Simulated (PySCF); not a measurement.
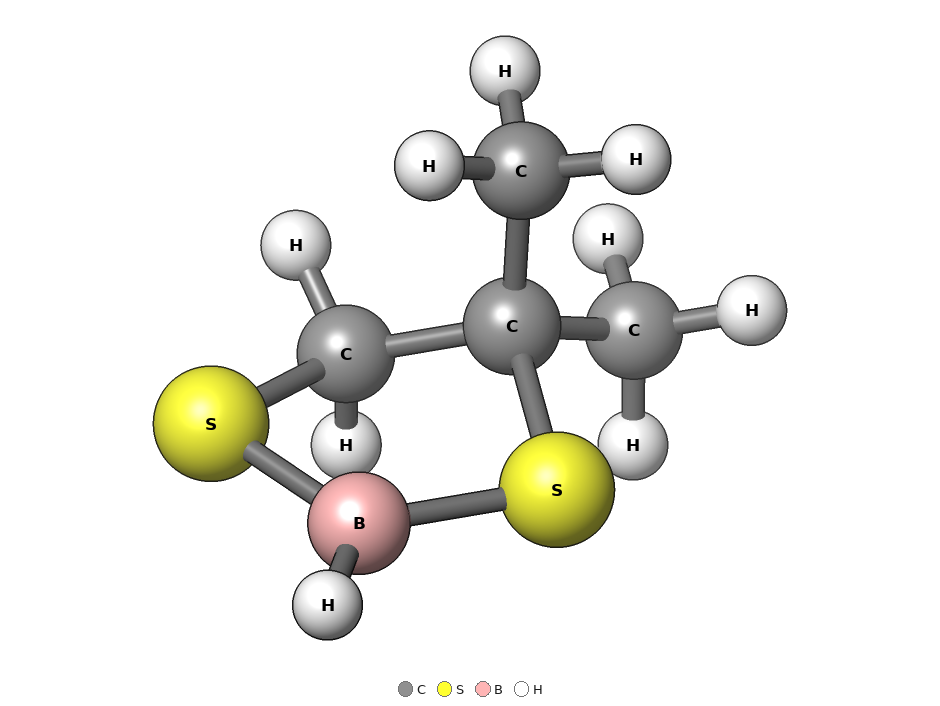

A ball-and-stick model of a molecule. Every bond is drawn as one stick, whatever its order.

The computed structure is the end point of a GFN2-xTB optimisation. No frequency run is at hand to confirm it as a minimum.

Which formula does it have?

Answer. C4H9BS2, 16 atoms: 4 carbon, 9 hydrogen, 1 boron and 2 sulfur.

Give the symmetry (Schoenflies symbol).

Answer. C1.

Name functional groups in it.

Answer. Among them: B–H bond.

How many bonds of each kind are drawn?

Answer. 8 C–H, 3 C–C, 2 C–S, 2 B–S, 1 B–H.

More results for the same structure follow; atom numbers are the same in all pictures, views and colours differ.

### Dipole moment

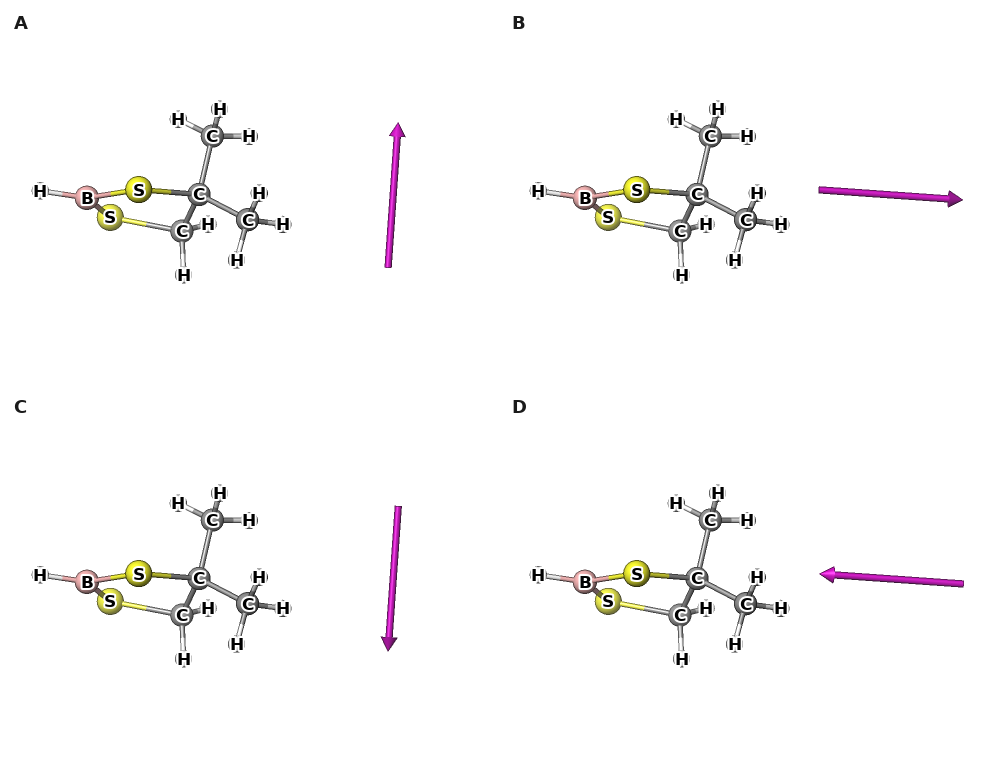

The same molecule four times, each with an arrow. No frequency run is at hand to confirm it as a minimum. Properties computed with B3LYP/def2-SVPD, gas phase (PySCF 2.14.0).

Which arrow points along the dipole moment, from the negative to the positive end?

Answer. B. The dipole moment is 2.58 D.

### Polarisability

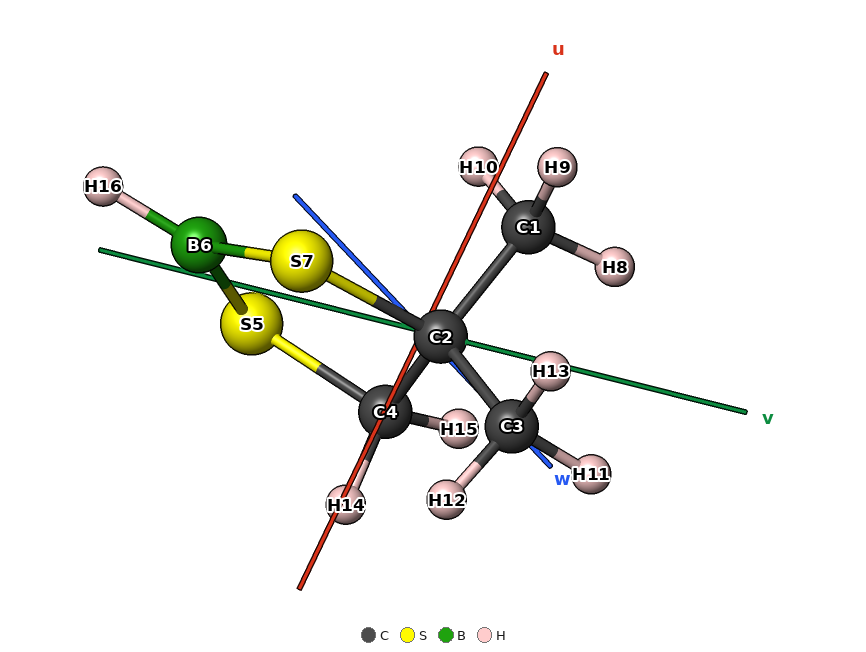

The lines u, v and w are the principal axes of the static dipole polarisability. No frequency run is at hand to confirm it as a minimum. Level of theory: B3LYP/def2-SVPD (PySCF 2.14.0).

Along which axis is the molecule most polarisable, and along which least?

Answer. Most along v (close to the long direction C3···S5), least along u.

Give the three principal values.

Answer. u 82.7, v 112.7, w 102.1 bohr³; mean 99.2, anisotropy 26.3 bohr³.

### Excitation

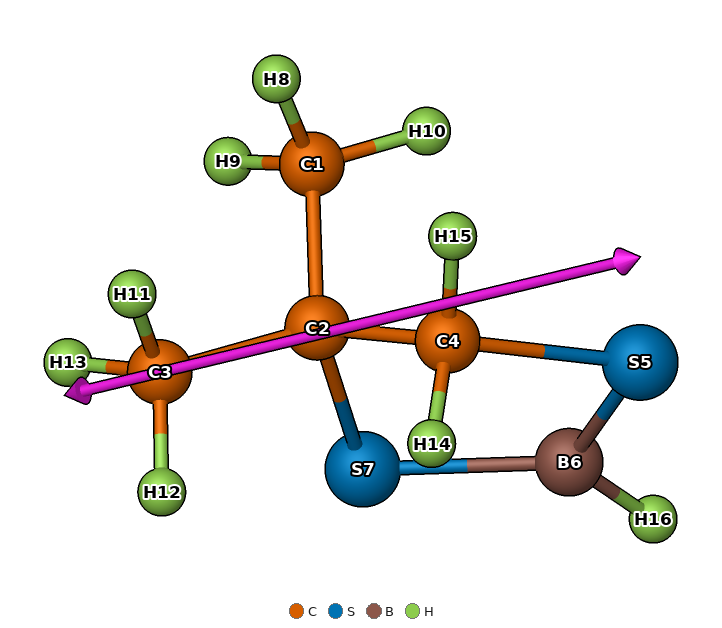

The double arrow shows the direction of the transition dipole to excited singlet state 1 (its length means nothing). No frequency run is at hand to confirm it as a minimum. Method: TDDFT B3LYP/def2-SVPD, vertical, gas phase, core orbitals frozen in the response (PySCF 2.14.0).

Where does the transition lie, and how strong is it?

Answer. 5.13 eV (242 nm), oscillator strength 0.095, mainly HOMO → LUMO (weight 0.96); transition dipole 2.21 D.

The geometry is semi-empirical. Around B such bond lengths and angles can be off by a tenth of an ångström or more and by several degrees, and values that hang on the shape move with them.

Run time: the TDDFT B3LYP/def2-SVPD run behind this (16 atoms in its input) took 87 s (wall time) on one thread of Arm Neoverse N1, with a peak memory of 1 GiB. The host was shared, so the time is rough.
